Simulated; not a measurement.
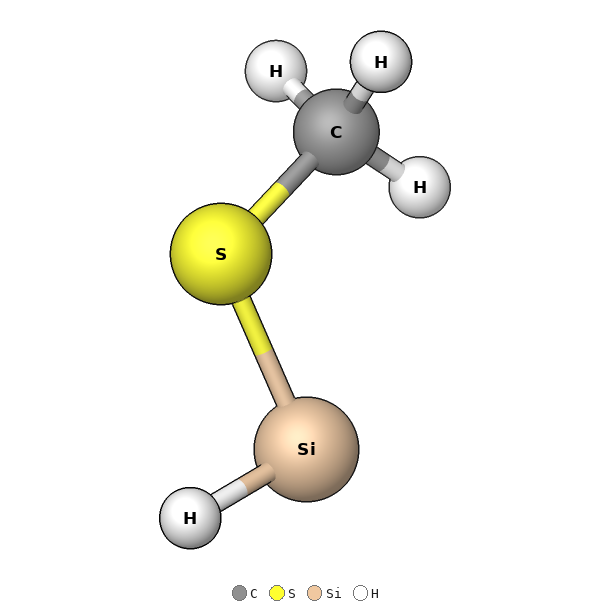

The structure as it stands in the input.

Input file:

```yaml
crystal:
  periodic: [false, false, false]
  atoms:
    - {symbol: C, position_ang: [-0.838765, 0.607660, -0.359223]}
    - {symbol: S, position_ang: [-0.158737, -0.792577, 0.569081]}
    - {symbol: Si, position_ang: [1.906295, -0.649977, 0.254126]}
    - {symbol: H, position_ang: [-1.381047, 1.256930, 0.327781]}
    - {symbol: H, position_ang: [-0.040297, 1.170978, -0.843238]}
    - {symbol: H, position_ang: [-1.529521, 0.229771, -1.112643]}
    - {symbol: H, position_ang: [2.103272, -1.890684, 1.118416]}
basis:
  gaussian: {orbitals: def2-SVP}
hamiltonian: {xc: {name: r2SCAN}}
md: {timestep: 0.5 fs, n_steps: 50, ensemble: nvt_nose_hoover, temperature: 700, initial_velocities: maxwell_boltzmann, seed: 326}
```

It was started with:

```sh
dft run in.yaml --threads 4 --pin off --events-out ev --progress --plain --max-ram 10444MiB
```

What the program printed (its end):

```
mean field -19805.46069623 eV, -727.8372559630 hartree, gradient 2.0e-5 eV, S^2 0.000000; 1 other end points of the search recorded, 0 dependent functions left out
the calculation of the forces begins
reference -19805.46070483 eV, -727.8372562789 hartree; 20, 20 occupied and 50, 50 virtual orbitals, 791 factors
md step    50: t =    25.00 fs  T =   346.5 K  F+E_penalty+E_count = -19805.46069623 eV  E_kin = 0.223936 eV  conserved = -19805.24470074 eV  (30 SCF iters)
Total energy: -19805.46070483 eV, -727.8372562789 hartree
Atom 0 at    -0.849586     0.649119    -0.411094 Å, force    -1.063690     0.628139     2.194731 eV/Å
Atom 1 at    -0.155469    -0.828015     0.593187 Å, force    -0.795542     0.859501    -0.925109 eV/Å
Atom 2 at     1.906621    -0.636235     0.249419 Å, force     0.196076    -0.408151     0.188975 eV/Å
Atom 3 at    -1.284425     1.400423     0.397418 Å, force     0.455400    -1.535212    -1.669999 eV/Å
Atom 4 at    -0.004853     1.166770    -0.843339 Å, force     0.503994     0.181435    -0.506891 eV/Å
Atom 5 at    -1.609004     0.366772    -1.194256 Å, force     0.579382     0.013320     0.831063 eV/Å
Atom 6 at     2.066628    -1.916737     1.113023 Å, force     0.124379     0.260969    -0.112770 eV/Å
Dipole moment:    -0.177034     0.230362    -0.136675 e Å
```

The run converged.

The calculation behind this (7 atoms in its input) took 52 s (wall time) on 4 threads of Arm Neoverse V1. The host was shared with other jobs. The program was a development build.
